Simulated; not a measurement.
# Run report: AlHCl3F, molecular dynamics (part 1 of 5)

AlHCl3F, computed with RKS PBE-D4/def2-SVP.

It belongs to a series of runs on one base structure; here: dynamics from the highest image of the converged band. Figures and captions count atoms from 1; the log counts them from 0 in places.

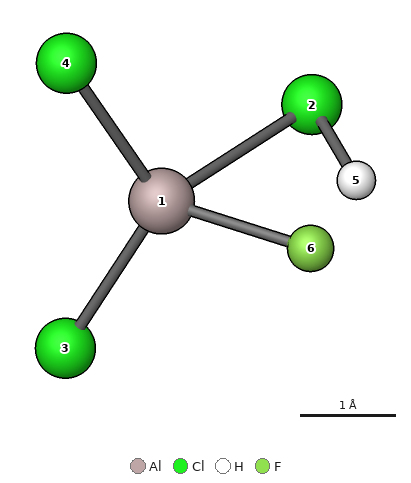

Figure 1. The structure as given in the input (ball-and-stick view, seen at a tilt; atoms are numbered from 1 in the order of the input). Sticks mark near contacts. Bond lengths as drawn: Al–Cl 2.09 to 2.38 Å, Al–F 1.79 Å and Cl–H 1.46 Å.

Input file
```yaml
crystal:
  periodic: [false, false, false]
  atoms:
    - { symbol: Al, position_ang: [-0.407283, -0.340942, -0.187795] }
    - { symbol: Cl, position_ang: [1.211566, 1.368863, -0.538866] }
    - { symbol: Cl, position_ang: [0.171076, -2.106527, -1.155187] }
    - { symbol: Cl, position_ang: [-2.34741, 0.433699, -0.342169] }
    - { symbol: H, position_ang: [1.052068, 0.78502, 0.791663] }
    - { symbol: F, position_ang: [0.319982, -0.140111, 1.432255] }
basis:
  gaussian: { orbitals: def2-SVP }
hamiltonian:
  xc: pbe
  dispersion: d4
md:
  timestep: 0.5
  n_steps: 200
  ensemble: nve
  temperature: 300.0
  initial_velocities: maxwell_boltzmann
  seed: 7515
```

Command:
```bash
dft run input.yaml --threads 2 --pin off --max-ram 3072MiB --backend cpu --events-out ev --progress --plain --runs-dir out
```

The program's output
```
Engine: dft, x86_64-unknown-linux-gnu
Functional definition: PBE
  parameter kappa = 0.804
  parameter beta = 0.06672455060314922
  exchange = pbe_x(kappa = kappa, mu = beta*pi^2/3)
  correlation = pbe_c(beta = beta)
984 factors; their error is unknown
mean field evaluation 1: about -46864.5560 eV, gradient 3.4e1 eV
mean field evaluation 2: about -46857.9946 eV, gradient 7.3e1 eV
mean field evaluation 4: about -46866.5530 eV, gradient 2.3e0 eV
mean field evaluation 8: about -46866.5687 eV, gradient 2.3e-2 eV
mean field evaluation 16: about -46866.5062 eV, gradient 3.2e-5 eV
mean field -46866.50616292 eV, -1722.3123342283 hartree, gradient 3.2e-5 eV, S^2 0.000000; 0 other end points of the search recorded, 0 dependent functions left out
the calculation of the forces begins
reference -46866.50619788 eV, -1722.3123355133 hartree; 37, 37 occupied and 54, 54 virtual orbitals, 984 factors
md step     0: t =     0.00 fs  T =   300.0 K  F+E_penalty+E_count = -46866.69683515 eV  E_kin = 0.155112 eV  conserved = -46866.54172315 eV  (24 SCF iters)
these checks for a lower state are left out or cut short: starts, cluster_reference, orbital_swaps, neighbouring_geometries, increment
984 factors; their error is unknown
mean field -46866.50621091 eV, -1722.3123359920 hartree, gradient 5.8e-6 eV, S^2 0.000000; 0 other end points of the search recorded, 0 dependent functions left out
the calculation of the forces begins
reference -46866.50624587 eV, -1722.3123372769 hartree; 37, 37 occupied and 54, 54 virtual orbitals, 984 factors
md step     1: t =     0.50 fs  T =   300.3 K  F+E_penalty+E_count = -46866.69700762 eV  E_kin = 0.155282 eV  conserved = -46866.54172561 eV  (28 SCF iters)
[... from here on the SCF iterations and repeated set-up lines of each step are left out, up to the last step ...]
md step     2: t =     1.00 fs  T =   299.7 K  F+E_penalty+E_count = -46866.69668083 eV  E_kin = 0.154953 eV  conserved = -46866.54172734 eV  (28 SCF iters)
md step     3: t =     1.50 fs  T =   298.1 K  F+E_penalty+E_count = -46866.69583840 eV  E_kin = 0.154110 eV  conserved = -46866.54172828 eV  (28 SCF iters)
md step     4: t =     2.00 fs  T =   295.4 K  F+E_penalty+E_count = -46866.69447977 eV  E_kin = 0.152752 eV  conserved = -46866.54172770 eV  (28 SCF iters)
md step     5: t =     2.50 fs  T =   291.9 K  F+E_penalty+E_count = -46866.69262514 eV  E_kin = 0.150899 eV  conserved = -46866.54172570 eV  (28 SCF iters)
md step     6: t =     3.00 fs  T =   287.4 K  F+E_penalty+E_count = -46866.69031638 eV  E_kin = 0.148594 eV  conserved = -46866.54172224 eV  (28 SCF iters)
md step     7: t =     3.50 fs  T =   282.2 K  F+E_penalty+E_count = -46866.68761711 eV  E_kin = 0.145900 eV  conserved = -46866.54171750 eV  (28 SCF iters)
md step     8: t =     4.00 fs  T =   276.4 K  F+E_penalty+E_count = -46866.68460944 eV  E_kin = 0.142898 eV  conserved = -46866.54171165 eV  (27 SCF iters)
md step     9: t =     4.50 fs  T =   270.2 K  F+E_penalty+E_count = -46866.68138855 eV  E_kin = 0.139683 eV  conserved = -46866.54170568 eV  (27 SCF iters)
md step    10: t =     5.00 fs  T =   263.7 K  F+E_penalty+E_count = -46866.67805229 eV  E_kin = 0.136352 eV  conserved = -46866.54170008 eV  (27 SCF iters)
md step    11: t =     5.50 fs  T =   257.2 K  F+E_penalty+E_count = -46866.67469108 eV  E_kin = 0.132995 eV  conserved = -46866.54169560 eV  (27 SCF iters)
md step    12: t =     6.00 fs  T =   250.8 K  F+E_penalty+E_count = -46866.67137650 eV  E_kin = 0.129684 eV  conserved = -46866.54169282 eV  (27 SCF iters)
md step    13: t =     6.50 fs  T =   244.6 K  F+E_penalty+E_count = -46866.66815226 eV  E_kin = 0.126460 eV  conserved = -46866.54169209 eV  (27 SCF iters)
md step    14: t =     7.00 fs  T =   238.5 K  F+E_penalty+E_count = -46866.66502908 eV  E_kin = 0.123336 eV  conserved = -46866.54169320 eV  (27 SCF iters)
md step    15: t =     7.50 fs  T =   232.7 K  F+E_penalty+E_count = -46866.66198616 eV  E_kin = 0.120290 eV  conserved = -46866.54169613 eV  (27 SCF iters)
md step    16: t =     8.00 fs  T =   226.8 K  F+E_penalty+E_count = -46866.65897674 eV  E_kin = 0.117277 eV  conserved = -46866.54169994 eV  (27 SCF iters)
md step    17: t =     8.50 fs  T =   220.9 K  F+E_penalty+E_count = -46866.65594090 eV  E_kin = 0.114237 eV  conserved = -46866.54170399 eV  (25 SCF iters)
md step    18: t =     9.00 fs  T =   214.9 K  F+E_penalty+E_count = -46866.65281900 eV  E_kin = 0.111112 eV  conserved = -46866.54170675 eV  (27 SCF iters)
md step    19: t =     9.50 fs  T =   208.6 K  F+E_penalty+E_count = -46866.64956835 eV  E_kin = 0.107861 eV  conserved = -46866.54170770 eV  (25 SCF iters)
md step    20: t =    10.00 fs  T =   202.1 K  F+E_penalty+E_count = -46866.64617447 eV  E_kin = 0.104468 eV  conserved = -46866.54170630 eV  (25 SCF iters)
md step    21: t =    10.50 fs  T =   195.3 K  F+E_penalty+E_count = -46866.64265938 eV  E_kin = 0.100957 eV  conserved = -46866.54170254 eV  (25 SCF iters)
md step    22: t =    11.00 fs  T =   188.4 K  F+E_penalty+E_count = -46866.63908313 eV  E_kin = 0.097387 eV  conserved = -46866.54169663 eV  (25 SCF iters)
md step    23: t =    11.50 fs  T =   181.5 K  F+E_penalty+E_count = -46866.63553982 eV  E_kin = 0.093851 eV  conserved = -46866.54168916 eV  (25 SCF iters)
md step    24: t =    12.00 fs  T =   175.0 K  F+E_penalty+E_count = -46866.63214821 eV  E_kin = 0.090467 eV  conserved = -46866.54168096 eV  (22 SCF iters)
md step    25: t =    12.50 fs  T =   169.0 K  F+E_penalty+E_count = -46866.62903864 eV  E_kin = 0.087366 eV  conserved = -46866.54167297 eV  (22 SCF iters)
md step    26: t =    13.00 fs  T =   163.8 K  F+E_penalty+E_count = -46866.62633855 eV  E_kin = 0.084672 eV  conserved = -46866.54166654 eV  (22 SCF iters)
md step    27: t =    13.50 fs  T =   159.6 K  F+E_penalty+E_count = -46866.62415588 eV  E_kin = 0.082494 eV  conserved = -46866.54166165 eV  (21 SCF iters)
md step    28: t =    14.00 fs  T =   156.5 K  F+E_penalty+E_count = -46866.62256857 eV  E_kin = 0.080909 eV  conserved = -46866.54165935 eV  (21 SCF iters)
md step    29: t =    14.50 fs  T =   154.6 K  F+E_penalty+E_count = -46866.62161307 eV  E_kin = 0.079953 eV  conserved = -46866.54165996 eV  (21 SCF iters)
md step    30: t =    15.00 fs  T =   154.0 K  F+E_penalty+E_count = -46866.62127961 eV  E_kin = 0.079616 eV  conserved = -46866.54166350 eV  (21 SCF iters)
md step    31: t =    15.50 fs  T =   154.4 K  F+E_penalty+E_count = -46866.62151227 eV  E_kin = 0.079843 eV  conserved = -46866.54166959 eV  (21 SCF iters)
md step    32: t =    16.00 fs  T =   155.8 K  F+E_penalty+E_count = -46866.62221482 eV  E_kin = 0.080537 eV  conserved = -46866.54167754 eV  (25 SCF iters)
md step    33: t =    16.50 fs  T =   157.8 K  F+E_penalty+E_count = -46866.62326220 eV  E_kin = 0.081576 eV  conserved = -46866.54168633 eV  (25 SCF iters)
md step    34: t =    17.00 fs  T =   160.2 K  F+E_penalty+E_count = -46866.62451661 eV  E_kin = 0.082822 eV  conserved = -46866.54169474 eV  (25 SCF iters)
md step    35: t =    17.50 fs  T =   162.7 K  F+E_penalty+E_count = -46866.62584656 eV  E_kin = 0.084145 eV  conserved = -46866.54170115 eV  (26 SCF iters)
md step    36: t =    18.00 fs  T =   165.3 K  F+E_penalty+E_count = -46866.62714813 eV  E_kin = 0.085443 eV  conserved = -46866.54170518 eV  (26 SCF iters)
md step    37: t =    18.50 fs  T =   167.6 K  F+E_penalty+E_count = -46866.62835995 eV  E_kin = 0.086654 eV  conserved = -46866.54170574 eV  (26 SCF iters)
md step    38: t =    19.00 fs  T =   169.8 K  F+E_penalty+E_count = -46866.62947543 eV  E_kin = 0.087773 eV  conserved = -46866.54170276 eV  (25 SCF iters)
md step    39: t =    19.50 fs  T =   171.8 K  F+E_penalty+E_count = -46866.63054358 eV  E_kin = 0.088847 eV  conserved = -46866.54169681 eV  (25 SCF iters)
md step    40: t =    20.00 fs  T =   174.0 K  F+E_penalty+E_count = -46866.63165900 eV  E_kin = 0.089970 eV  conserved = -46866.54168932 eV  (26 SCF iters)
md step    41: t =    20.50 fs  T =   176.5 K  F+E_penalty+E_count = -46866.63294080 eV  E_kin = 0.091259 eV  conserved = -46866.54168212 eV  (25 SCF iters)
md step    42: t =    21.00 fs  T =   179.5 K  F+E_penalty+E_count = -46866.63450423 eV  E_kin = 0.092827 eV  conserved = -46866.54167680 eV  (21 SCF iters)
md step    43: t =    21.50 fs  T =   183.3 K  F+E_penalty+E_count = -46866.63643214 eV  E_kin = 0.094757 eV  conserved = -46866.54167507 eV  (21 SCF iters)
md step    44: t =    22.00 fs  T =   187.7 K  F+E_penalty+E_count = -46866.63875073 eV  E_kin = 0.097073 eV  conserved = -46866.54167771 eV  (22 SCF iters)
md step    45: t =    22.50 fs  T =   192.9 K  F+E_penalty+E_count = -46866.64141800 eV  E_kin = 0.099734 eV  conserved = -46866.54168448 eV  (21 SCF iters)
md step    46: t =    23.00 fs  T =   198.5 K  F+E_penalty+E_count = -46866.64432688 eV  E_kin = 0.102633 eV  conserved = -46866.54169419 eV  (21 SCF iters)
md step    47: t =    23.50 fs  T =   204.3 K  F+E_penalty+E_count = -46866.64732281 eV  E_kin = 0.105618 eV  conserved = -46866.54170531 eV  (25 SCF iters)
md step    48: t =    24.00 fs  T =   209.9 K  F+E_penalty+E_count = -46866.65022969 eV  E_kin = 0.108514 eV  conserved = -46866.54171586 eV  (25 SCF iters)
md step    49: t =    24.50 fs  T =   215.0 K  F+E_penalty+E_count = -46866.65287958 eV  E_kin = 0.111155 eV  conserved = -46866.54172423 eV  (26 SCF iters)
md step    50: t =    25.00 fs  T =   219.3 K  F+E_penalty+E_count = -46866.65513806 eV  E_kin = 0.113409 eV  conserved = -46866.54172931 eV  (26 SCF iters)
md step    51: t =    25.50 fs  T =   222.8 K  F+E_penalty+E_count = -46866.65692113 eV  E_kin = 0.115190 eV  conserved = -46866.54173083 eV  (26 SCF iters)
md step    52: t =    26.00 fs  T =   225.3 K  F+E_penalty+E_count = -46866.65820123 eV  E_kin = 0.116472 eV  conserved = -46866.54172904 eV  (26 SCF iters)
md step    53: t =    26.50 fs  T =   226.8 K  F+E_penalty+E_count = -46866.65900342 eV  E_kin = 0.117279 eV  conserved = -46866.54172468 eV  (25 SCF iters)
md step    54: t =    27.00 fs  T =   227.6 K  F+E_penalty+E_count = -46866.65939393 eV  E_kin = 0.117675 eV  conserved = -46866.54171879 eV  (25 SCF iters)
md step    55: t =    27.50 fs  T =   227.7 K  F+E_penalty+E_count = -46866.65946425 eV  E_kin = 0.117752 eV  conserved = -46866.54171241 eV  (25 SCF iters)
md step    56: t =    28.00 fs  T =   227.5 K  F+E_penalty+E_count = -46866.65931425 eV  E_kin = 0.117608 eV  conserved = -46866.54170656 eV  (25 SCF iters)
md step    57: t =    28.50 fs  T =   226.9 K  F+E_penalty+E_count = -46866.65903658 eV  E_kin = 0.117335 eV  conserved = -46866.54170195 eV  (25 SCF iters)
md step    58: t =    29.00 fs  T =   226.3 K  F+E_penalty+E_count = -46866.65870453 eV  E_kin = 0.117005 eV  conserved = -46866.54169911 eV  (25 SCF iters)
md step    59: t =    29.50 fs  T =   225.6 K  F+E_penalty+E_count = -46866.65836371 eV  E_kin = 0.116665 eV  conserved = -46866.54169825 eV  (25 SCF iters)
md step    60: t =    30.00 fs  T =   225.0 K  F+E_penalty+E_count = -46866.65802843 eV  E_kin = 0.116329 eV  conserved = -46866.54169932 eV  (22 SCF iters)
md step    61: t =    30.50 fs  T =   224.3 K  F+E_penalty+E_count = -46866.65768188 eV  E_kin = 0.115980 eV  conserved = -46866.54170190 eV  (22 SCF iters)
md step    62: t =    31.00 fs  T =   223.5 K  F+E_penalty+E_count = -46866.65728071 eV  E_kin = 0.115575 eV  conserved = -46866.54170587 eV  (27 SCF iters)
md step    63: t =    31.50 fs  T =   222.5 K  F+E_penalty+E_count = -46866.65676108 eV  E_kin = 0.115051 eV  conserved = -46866.54171050 eV  (27 SCF iters)
md step    64: t =    32.00 fs  T =   221.1 K  F+E_penalty+E_count = -46866.65604821 eV  E_kin = 0.114333 eV  conserved = -46866.54171517 eV  (27 SCF iters)
md step    65: t =    32.50 fs  T =   219.2 K  F+E_penalty+E_count = -46866.65506657 eV  E_kin = 0.113347 eV  conserved = -46866.54171921 eV  (27 SCF iters)
md step    66: t =    33.00 fs  T =   216.7 K  F+E_penalty+E_count = -46866.65375043 eV  E_kin = 0.112028 eV  conserved = -46866.54172211 eV  (27 SCF iters)
md step    67: t =    33.50 fs  T =   213.4 K  F+E_penalty+E_count = -46866.65205350 eV  E_kin = 0.110330 eV  conserved = -46866.54172319 eV  (27 SCF iters)
md step    68: t =    34.00 fs  T =   209.3 K  F+E_penalty+E_count = -46866.64995759 eV  E_kin = 0.108235 eV  conserved = -46866.54172215 eV  (25 SCF iters)
md step    69: t =    34.50 fs  T =   204.5 K  F+E_penalty+E_count = -46866.64747792 eV  E_kin = 0.105759 eV  conserved = -46866.54171887 eV  (26 SCF iters)
md step    70: t =    35.00 fs  T =   199.1 K  F+E_penalty+E_count = -46866.64466530 eV  E_kin = 0.102952 eV  conserved = -46866.54171349 eV  (25 SCF iters)
md step    71: t =    35.50 fs  T =   193.2 K  F+E_penalty+E_count = -46866.64160414 eV  E_kin = 0.099898 eV  conserved = -46866.54170646 eV  (25 SCF iters)
md step    72: t =    36.00 fs  T =   187.0 K  F+E_penalty+E_count = -46866.63840603 eV  E_kin = 0.096708 eV  conserved = -46866.54169827 eV  (26 SCF iters)
md step    73: t =    36.50 fs  T =   180.9 K  F+E_penalty+E_count = -46866.63520000 eV  E_kin = 0.093510 eV  conserved = -46866.54168983 eV  (26 SCF iters)
md step    74: t =    37.00 fs  T =   174.9 K  F+E_penalty+E_count = -46866.63211932 eV  E_kin = 0.090437 eV  conserved = -46866.54168201 eV  (22 SCF iters)
md step    75: t =    37.50 fs  T =   169.4 K  F+E_penalty+E_count = -46866.62928759 eV  E_kin = 0.087612 eV  conserved = -46866.54167564 eV  (22 SCF iters)
md step    76: t =    38.00 fs  T =   164.7 K  F+E_penalty+E_count = -46866.62680560 eV  E_kin = 0.085134 eV  conserved = -46866.54167136 eV  (22 SCF iters)
md step    77: t =    38.50 fs  T =   160.7 K  F+E_penalty+E_count = -46866.62474111 eV  E_kin = 0.083072 eV  conserved = -46866.54166951 eV  (22 SCF iters)
md step    78: t =    39.00 fs  T =   157.5 K  F+E_penalty+E_count = -46866.62312320 eV  E_kin = 0.081453 eV  conserved = -46866.54167012 eV  (21 SCF iters)
md step    79: t =    39.50 fs  T =   155.2 K  F+E_penalty+E_count = -46866.62194213 eV  E_kin = 0.080269 eV  conserved = -46866.54167284 eV  (21 SCF iters)
md step    80: t =    40.00 fs  T =   153.7 K  F+E_penalty+E_count = -46866.62115450 eV  E_kin = 0.079477 eV  conserved = -46866.54167709 eV  (25 SCF iters)
md step    81: t =    40.50 fs  T =   152.8 K  F+E_penalty+E_count = -46866.62069278 eV  E_kin = 0.079011 eV  conserved = -46866.54168207 eV  (22 SCF iters)
md step    82: t =    41.00 fs  T =   152.4 K  F+E_penalty+E_count = -46866.62047745 eV  E_kin = 0.078790 eV  conserved = -46866.54168701 eV  (22 SCF iters)
md step    83: t =    41.50 fs  T =   152.3 K  F+E_penalty+E_count = -46866.62042974 eV  E_kin = 0.078739 eV  conserved = -46866.54169116 eV  (22 SCF iters)
md step    84: t =    42.00 fs  T =   152.4 K  F+E_penalty+E_count = -46866.62048314 eV  E_kin = 0.078789 eV  conserved = -46866.54169400 eV  (22 SCF iters)
md step    85: t =    42.50 fs  T =   152.6 K  F+E_penalty+E_count = -46866.62059209 eV  E_kin = 0.078897 eV  conserved = -46866.54169520 eV  (22 SCF iters)
md step    86: t =    43.00 fs  T =   152.9 K  F+E_penalty+E_count = -46866.62073714 eV  E_kin = 0.079042 eV  conserved = -46866.54169477 eV  (22 SCF iters)
md step    87: t =    43.50 fs  T =   153.2 K  F+E_penalty+E_count = -46866.62092573 eV  E_kin = 0.079233 eV  conserved = -46866.54169274 eV  (22 SCF iters)
md step    88: t =    44.00 fs  T =   153.8 K  F+E_penalty+E_count = -46866.62118988 eV  E_kin = 0.079500 eV  conserved = -46866.54168955 eV  (25 SCF iters)
md step    89: t =    44.50 fs  T =   154.5 K  F+E_penalty+E_count = -46866.62158007 eV  E_kin = 0.079894 eV  conserved = -46866.54168592 eV  (25 SCF iters)
md step    90: t =    45.00 fs  T =   155.6 K  F+E_penalty+E_count = -46866.62215602 eV  E_kin = 0.080474 eV  conserved = -46866.54168211 eV  (25 SCF iters)
md step    91: t =    45.50 fs  T =   157.2 K  F+E_penalty+E_count = -46866.62297761 eV  E_kin = 0.081299 eV  conserved = -46866.54167899 eV  (25 SCF iters)
md step    92: t =    46.00 fs  T =   159.4 K  F+E_penalty+E_count = -46866.62409312 eV  E_kin = 0.082416 eV  conserved = -46866.54167726 eV  (25 SCF iters)
md step    93: t =    46.50 fs  T =   162.2 K  F+E_penalty+E_count = -46866.62552875 eV  E_kin = 0.083851 eV  conserved = -46866.54167744 eV  (25 SCF iters)
md step    94: t =    47.00 fs  T =   165.6 K  F+E_penalty+E_count = -46866.62727969 eV  E_kin = 0.085600 eV  conserved = -46866.54168002 eV  (25 SCF iters)
md step    95: t =    47.50 fs  T =   169.5 K  F+E_penalty+E_count = -46866.62930368 eV  E_kin = 0.087619 eV  conserved = -46866.54168510 eV  (25 SCF iters)
md step    96: t =    48.00 fs  T =   173.7 K  F+E_penalty+E_count = -46866.63151925 eV  E_kin = 0.089827 eV  conserved = -46866.54169250 eV  (25 SCF iters)
md step    97: t =    48.50 fs  T =   178.1 K  F+E_penalty+E_count = -46866.63380935 eV  E_kin = 0.092108 eV  conserved = -46866.54170160 eV  (25 SCF iters)
md step    98: t =    49.00 fs  T =   182.4 K  F+E_penalty+E_count = -46866.63603190 eV  E_kin = 0.094321 eV  conserved = -46866.54171134 eV  (25 SCF iters)
md step    99: t =    49.50 fs  T =   186.3 K  F+E_penalty+E_count = -46866.63803688 eV  E_kin = 0.096317 eV  conserved = -46866.54172023 eV  (25 SCF iters)
md step   100: t =    50.00 fs  T =   189.5 K  F+E_penalty+E_count = -46866.63968939 eV  E_kin = 0.097963 eV  conserved = -46866.54172661 eV  (25 SCF iters)
md step   101: t =    50.50 fs  T =   191.8 K  F+E_penalty+E_count = -46866.64089484 eV  E_kin = 0.099166 eV  conserved = -46866.54172901 eV  (25 SCF iters)
md step   102: t =    51.00 fs  T =   193.2 K  F+E_penalty+E_count = -46866.64162143 eV  E_kin = 0.099895 eV  conserved = -46866.54172655 eV  (25 SCF iters)
md step   103: t =    51.50 fs  T =   193.8 K  F+E_penalty+E_count = -46866.64191324 eV  E_kin = 0.100194 eV  conserved = -46866.54171926 eV  (25 SCF iters)
md step   104: t =    52.00 fs  T =   193.8 K  F+E_penalty+E_count = -46866.64188800 eV  E_kin = 0.100179 eV  conserved = -46866.54170864 eV  (25 SCF iters)
md step   105: t =    52.50 fs  T =   193.4 K  F+E_penalty+E_count = -46866.64171514 eV  E_kin = 0.100018 eV  conserved = -46866.54169716 eV  (25 SCF iters)
md step   106: t =    53.00 fs  T =   193.2 K  F+E_penalty+E_count = -46866.64157666 eV  E_kin = 0.099889 eV  conserved = -46866.54168758 eV  (25 SCF iters)
md step   107: t =    53.50 fs  T =   193.3 K  F+E_penalty+E_count = -46866.64162017 eV  E_kin = 0.099937 eV  conserved = -46866.54168301 eV  (25 SCF iters)
md step   108: t =    54.00 fs  T =   193.9 K  F+E_penalty+E_count = -46866.64191416 eV  E_kin = 0.100229 eV  conserved = -46866.54168518 eV  (25 SCF iters)
md step   109: t =    54.50 fs  T =   194.8 K  F+E_penalty+E_count = -46866.64242297 eV  E_kin = 0.100729 eV  conserved = -46866.54169398 eV  (25 SCF iters)
md step   110: t =    55.00 fs  T =   195.9 K  F+E_penalty+E_count = -46866.64301001 eV  E_kin = 0.101302 eV  conserved = -46866.54170785 eV  (25 SCF iters)
md step   111: t =    55.50 fs  T =   196.8 K  F+E_penalty+E_count = -46866.64346820 eV  E_kin = 0.101746 eV  conserved = -46866.54172242 eV  (25 SCF iters)
md step   112: t =    56.00 fs  T =   197.0 K  F+E_penalty+E_count = -46866.64357558 eV  E_kin = 0.101841 eV  conserved = -46866.54173440 eV  (25 SCF iters)
md step   113: t =    56.50 fs  T =   196.1 K  F+E_penalty+E_count = -46866.64315170 eV  E_kin = 0.101411 eV  conserved = -46866.54174064 eV  (25 SCF iters)
```

The PBE-D4/def2-SVP dynamics run behind this (6 atoms in its input) took 3 min (wall time) on 2 threads of Intel Xeon Platinum 8488C (Sapphire Rapids), with a peak memory of 0.15 GiB. The host was shared with other jobs. The program was a development build.
